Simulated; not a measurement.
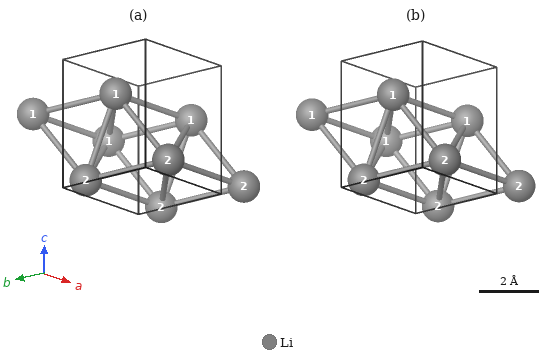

The structure of crystalline Li (built on the hcp type) before (left) and after (right) a relaxation, at one scale.

Style: ball-and-stick. Shown: the cell of the calculation, repeated 2 × 2 × 1 with one cell outlined, from a free direction.

Computed with an electronic-structure code, DFT PBE, scalar-relativistic, plane waves, PAW. (plane-wave cutoff 420 eV; k-point mesh 16 × 16 × 8; occupations gaussian; smearing width 0.05 eV; no spin polarisation; cell and atoms relaxed; force threshold 0.01 eV/Å; at most 60 steps)

**What changed between the two?**

No atom moves by more than 0.005 Å relative to the cell. The drawn cell changes as follows: a = b 3.109 → 3.053 Å (−1.8 %), c 5.078 → 5.003 Å (−1.5 %); the volume changes by −5.0 %. Some distances before and after: Li1–Li1 3.109 → 3.053 Å, Li1–Li2 3.109 → 3.060 Å. The space group stays P6_3/mmc (No. 194). The energy falls by 2.1 meV per atom in 2 accepted moves (3 points after the start). All forces vanish by symmetry, so only the cell relaxes. The pressure goes from −0.64 to 0.02 GPa. At 1 point the geometry stayed and the basis and grid were re-selected for the new cell (energy shift of less than 0.05 meV per atom at most each time). The run took about 10 core-seconds on a shared host.
